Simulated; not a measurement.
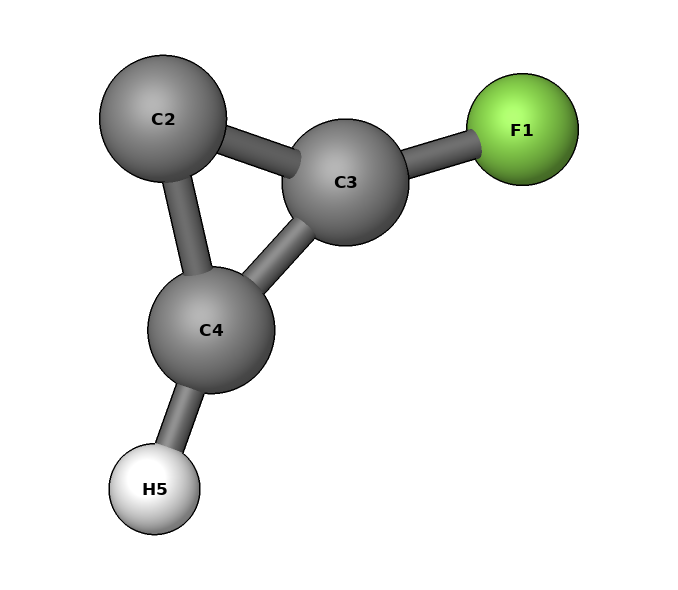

The questions are on Mulliken charges. Computed geometry: PBE-D4/def2-SVP optimisation. No frequency run is at hand to confirm it as a minimum. Level of theory: RKS PBE-D4/def2-SVP.

Give the Mulliken charges atom by atom.

```json
{"atom": "F1", "value (e)": "−0.08"}
{"atom": "C2", "value (e)": "−0.23"}
{"atom": "C3", "value (e)": "0.32"}
{"atom": "C4", "value (e)": "−0.07"}
{"atom": "H5", "value (e)": "0.05"}
```

Mulliken values depend strongly on the basis set and can even reverse the polarity of a bond.

Timing: the run behind this (5 atoms in its input) took 2.7 s on 2 threads of Intel Xeon 6975P-C. The host was shared, and the program was a development build.
